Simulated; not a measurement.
CH4GeOS

```xyz
8

C    -0.2206    0.9840    0.0619
O    -0.7391    0.0655    0.9871
Ge   -0.5282   -1.6950    1.1367
S     0.8476   -2.1973   -0.5948
H     0.8750    1.0119    0.0880
H    -0.5411    0.7544   -0.9610
H    -0.5926    1.9784    0.3201
H     0.9913   -0.9591   -1.0938
```

Geometry: PBE0-D4/def2-TZVP.

Theory: RKS PBE0-D4/def2-TZVPP.

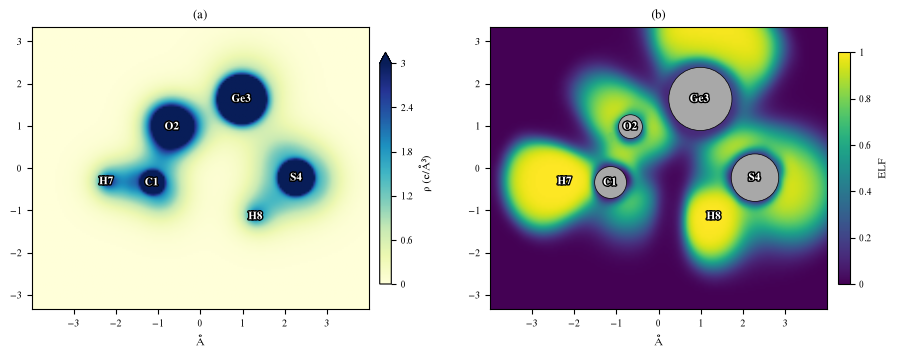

Figure 1. (a) total electron density; (b) ELF on the plane of atoms Ge3, S4 and H8. Grey discs cover the atomic cores in the ELF map.

Q: What does the map show?

A: The section cuts through C, O, Ge, S and H sites. C–O (1.40 Å): ρ is about 2.1 e/Å³ halfway, with its minimum of 1.8 e/Å³ about 0.5 Å from C; the ELF peaks at about 0.85 between the atoms (a shared but strongly polarised pair). Ge–O (1.78 Å): ρ is about 0.96 e/Å³ halfway; the ELF peaks at about 0.85 in the valence shell of O, 0.6 Å from its nucleus, and is about 0.30 at the midpoint. Ge–S (2.27 Å): ρ is about 0.68 e/Å³ halfway; the ELF peaks at about 0.85 in the valence shell of S, 0.9 Å from its nucleus, and is about 0.75 at the midpoint. C–H (1.09 Å): the density is about 2.1 e/Å³ at the midpoint; the ELF climbs to about 1 towards the hydrogen, as it does in any bond to H; an ordinary covalent bond to hydrogen. S–H (1.34 Å): ρ at the midpoint is about 1.5 e/Å³; the ELF climbs to about 1 towards the hydrogen. The ELF also peaks beside S4 and O2, away from the bonds: lone-pair regions.

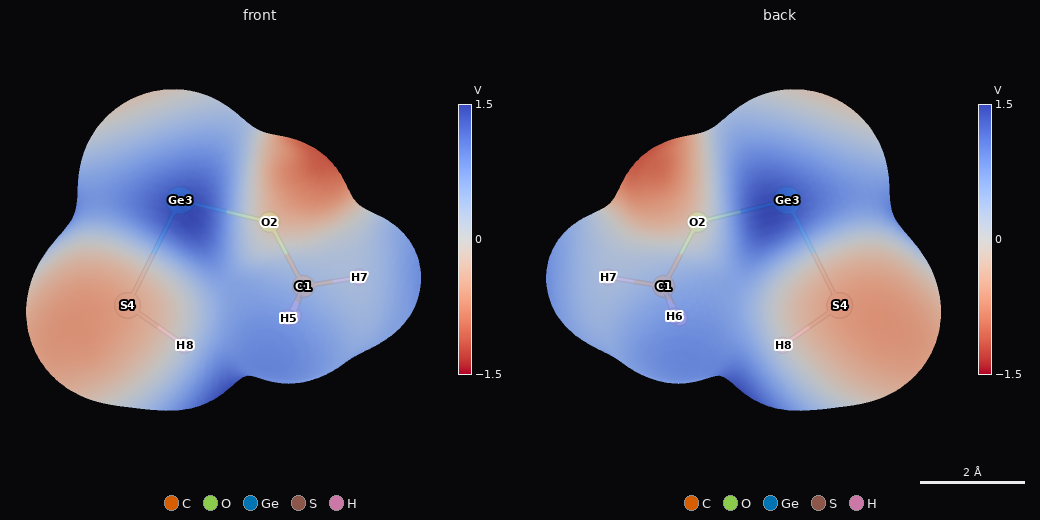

Figure 2. The electrostatic potential painted on the density surface at 0.002 e/bohr³, seen from the front and from behind; the colour scale runs from red (negative) to blue (positive).

Q: Which sites attract a positive test charge, and which a negative one?

A: A positive charge is drawn to the negative regions and a negative charge to the positive ones. The most negative region (about −1.1 V) lies over O2, the most positive (about +1.4 V) over Ge3 and H8. O2 is a likely acceptor of a hydrogen bond.

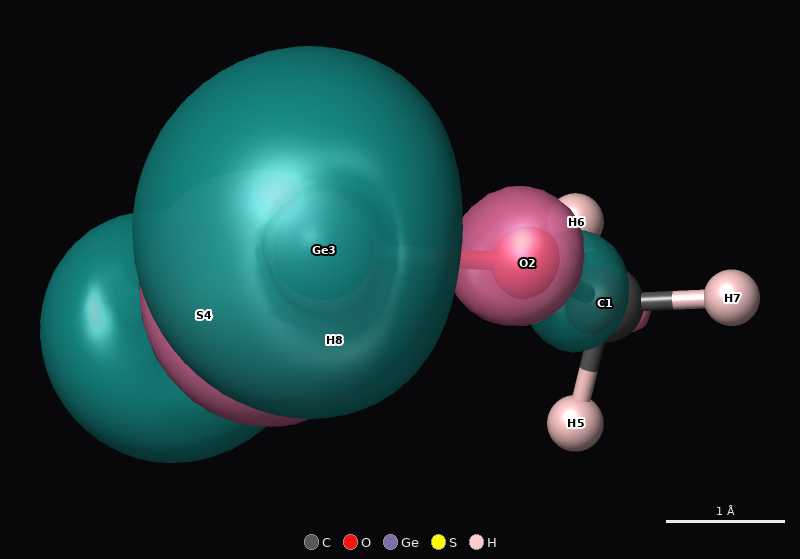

Figure 3. One frontier orbital at ±0.1 Å⁻³ᐟ² (teal and pink are the two phases), seen from one side.

Q: Which orbital is it: HOMO or LUMO?

A: The HOMO, at −7.34 eV. It lies mainly on Ge3 (about 55 %) and S4 (about 35 %).

A run of the PBE0-D4/def2-TZVPP single point behind this (8 atoms in its input) took 2.6 s (wall time) on 4 threads of Arm Neoverse V1. The command was `dft run in.yaml --threads 4 --pin off --events-out ev --progress --plain --max-ram 10444MiB`. The host was shared, so the time is rough. The program was a development build.
